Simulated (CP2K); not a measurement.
# A workflow on C3H4F4 (SMILES FCC(F)C(F)F), part 2 of 2

CP2K 2026.2. Earlier steps stand in the parts before.

## 3. The harmonic vibrations at AM1 (run 2)

job.inp reads:

```
&GLOBAL
  PROJECT job
  RUN_TYPE VIBRATIONAL_ANALYSIS
  PRINT_LEVEL LOW
&END GLOBAL
&VIBRATIONAL_ANALYSIS
  DX 0.01
  INTENSITIES T
  NPROC_REP 1
  &PRINT
    &PROGRAM_RUN_INFO ON
    &END PROGRAM_RUN_INFO
  &END PRINT
&END VIBRATIONAL_ANALYSIS
&FORCE_EVAL
  METHOD QS
  &DFT
    &QS
      METHOD AM1
      EPS_DEFAULT 1.0E-10
      &SE
        &COULOMB
          CUTOFF [angstrom] 50
          RC_RANGE [angstrom] 0
        &END COULOMB
        &EXCHANGE
          CUTOFF [angstrom] 50
          RC_RANGE [angstrom] 0
        &END EXCHANGE
      &END SE
    &END QS
    &POISSON
      PERIODIC NONE
      POISSON_SOLVER ANALYTIC
    &END POISSON
    &SCF
      SCF_GUESS ATOMIC
      EPS_SCF 1.0E-08
      MAX_SCF 100
      ADDED_MOS 2
      &DIAGONALIZATION
        ALGORITHM STANDARD
      &END DIAGONALIZATION
      &MIXING
        METHOD DIRECT_P_MIXING
        ALPHA 0.4
      &END MIXING
    &END SCF
    &PRINT
      &MOMENTS
        PERIODIC F
        REFERENCE COM
        MAX_MOMENT 1
      &END MOMENTS
      &MULLIKEN OFF
      &END MULLIKEN
      &HIRSHFELD OFF
      &END HIRSHFELD
    &END PRINT
  &END DFT
  &SUBSYS
    &CELL
      ABC 16.5 15.5 15.1
      PERIODIC NONE
    &END CELL
    &COORD
      F      7.251639     9.484372     6.745867
      C      7.026314     8.324532     7.455404
      C      8.090017     7.250576     7.112501
      F      7.684803     6.015628     7.571109
      C      9.463670     7.679009     7.737807
      F      9.488007     7.539484     9.104593
      F     10.490957     6.868280     7.319165
      H      7.066243     8.547345     8.557056
      H      6.009043     7.921742     7.195872
      H      8.233694     7.199184     5.995407
      H      9.663353     8.754300     7.446616
    &END COORD
  &END SUBSYS
&END FORCE_EVAL
```

On the command line:

```bash
$ OMP_NUM_THREADS=1 cp2k.psmp job.inp > job.out
```

Standard output, shortened:

```text
CP2K| version string:                                       CP2K version 2026.2
[...]
 GLOBAL| Method name                                                        CP2K
[...]
 GLOBAL| Run type                                           VIBRATIONAL_ANALYSIS
[...]
                             - Atoms:                                         11
[...]
                             - Spherical basis functions:                     32
[...]
  Dipole moment [Debye]
    X=    0.00161704 Y=    0.00243737 Z=   -0.00077906     Total=     0.00302696
 VIB|
[...]
 VIB|Frequency (cm^-1)  4.4958806973E+01    7.1846763837E+01    2.2351967173E+02
 VIB|IR int (KM/Mole)   1.4763425945E+00    7.0350716635E+00    1.4303217599E+00
[...]
 VIB|Frequency (cm^-1)  1.4991975258E+03    1.5148302005E+03    2.9869233931E+03
 VIB|IR int (KM/Mole)   7.1889740797E+01    9.9846120402E+00    7.1161696256E+00
[...]
 VIB|Frequency (cm^-1)  3.0051135824E+03    3.0201852839E+03    3.0690131944E+03
 VIB|IR int (KM/Mole)   4.0089698353E+00    2.0734496497E+01    7.8232284155E+00
[...]
```

It took 2.4 s on 1 thread of Intel Xeon 6975P-C (Granite Rapids), shared host; peak memory 0.19 GiB.

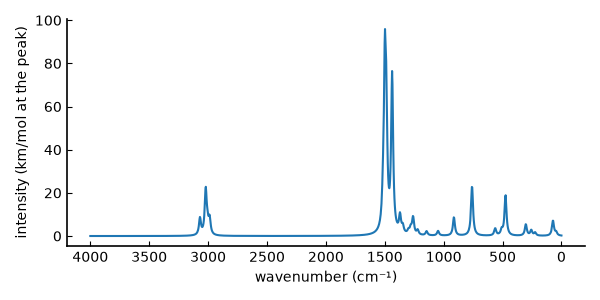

Harmonic infrared spectrum, unscaled, lines broadened by 10 cm⁻¹.

## 4. What came out

The summary covers parts 1 to 2.

| quantity | value |
| --- | --- |
| run 1, AM1: total energy at the end | -87.50200 Eh |
| run 1, AM1: dipole moment | 1.94 D |
| run 1, AM1: heat of formation | -214.7 kcal/mol |
| run 2, AM1: lowest harmonic wavenumber | 45 cm⁻¹ |
| run 2, AM1: highest harmonic wavenumber | 3069 cm⁻¹ |
| run 2, AM1: zero-point energy | 199.6 kJ/mol |

**Reading.** The optimisation (run 1, AM1) took 20 steps. All 27 modes (run 2, AM1) are real, so the shape is a minimum at this level.
